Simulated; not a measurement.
# Be_Ga in GaN: formation energy and charge states

Be on a Ga site (Be_Ga) in GaN (F4̄3m), in a supercell of 54 atoms. The total energies were computed with HSE06, at geometries from r²SCAN. Formation energies are given with chemical potentials of the pure elements. For Ga that is the Ga-rich limit. Other conditions shift all charge states alike, by an amount that depends on the compounds of Be too. The solid line is the lowest formation energy, dotted lines continue each charge state, and the slope is the charge.

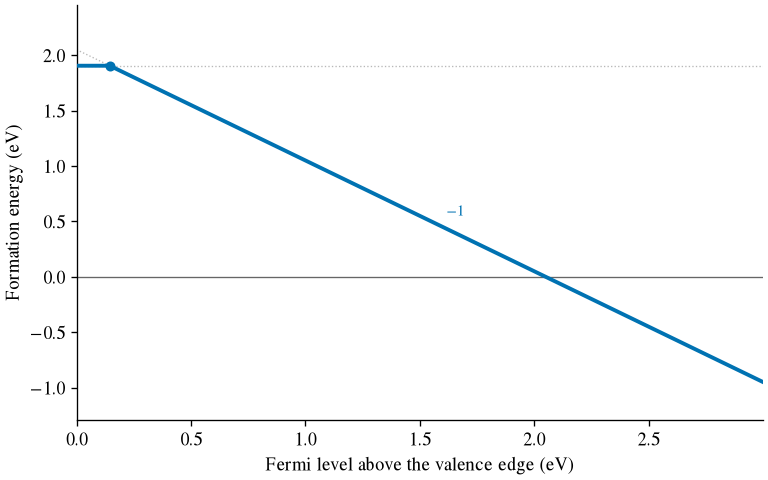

**Which charge state is the lowest with the Fermi level 0.6 eV above the valence edge, and what does the defect cost there?** −1, at 1.45 eV.

**Where is the level ε(0/−1)?** 0.14 eV above the valence edge, which is 2.86 eV below the conduction edge.

**Does it act as a donor or an acceptor when the Fermi level is in the middle of the gap?** As an acceptor: it is negatively charged.

Levels within about 0.2 eV of a band edge can't be told from shallow ones in a cell of 54 atoms. Where a line runs below zero the crystal would take up the defect until the Fermi level has moved. Charge states from +1 to −1 were run. In charge state +1 carriers would sit in a band of the host, so it is left out. Charged states carry corrections for the periodic images and the potential's zero, of up to 0.47 eV. The gap is 3.00 eV in HSE06. Be is taken from the pure element. If one of its compounds is more stable under these conditions, the defect costs more, by the same amount in every charge state.

Measured cost of this study's runs, whether or not they are used above, on shared hosts:

| run | level | formula | atoms | charge | k-mesh | cutoff | hardware | wall time |
| --- | --- | --- | --- | --- | --- | --- | --- | --- |
| SCF | HSE06 | BeGa26N27 | 54 | -1 | 2×2×2 | 420 eV | 1 × NVIDIA GB200 (shared by up to 2 runs) with 32 threads of Arm Neoverse V2 | 13 s |
| SCF and fields at the nuclei | HSE06, spin-polarised | BeGa26N27 | 54 | 0 | 2×2×2 | 420 eV | 1 × NVIDIA GB200 (shared by up to 2 runs) with 32 threads of Arm Neoverse V2 | 33 s |
| SCF | HSE06 | BeGa26N27 | 54 | +1 | 2×2×2 | 420 eV | 1 × NVIDIA GB200 (shared by up to 2 runs) with 32 threads of Arm Neoverse V2 | 15 s |
| SCF and fields at the nuclei | HSE06, spin-polarised | BeGa26N27 | 54 | +1 | 2×2×2 | 420 eV | 1 × NVIDIA GB200 (shared by up to 2 runs) with 32 threads of Arm Neoverse V2 | 28 s |
| SCF | HSE06 | GaN | 54 | 0 | 2×2×2 | 420 eV | 1 × NVIDIA GB200 (shared by up to 2 runs) with 32 threads of Arm Neoverse V2 | 6.9 s |
| SCF | HSE06 | GaN | 2 | 0 | 8×8×8 | 420 eV | 1 × NVIDIA GB200 (shared by up to 2 runs) with 32 threads of Arm Neoverse V2 | 3.1 s |
| place-levels (post-processing) | HSE06 | BeGa26N27 | 54 | 0 | – | – | 32 threads of Arm Neoverse V2 | 0.23 s |

Each time is that of one step. Some steps read the files of earlier runs, which need not all be listed here.
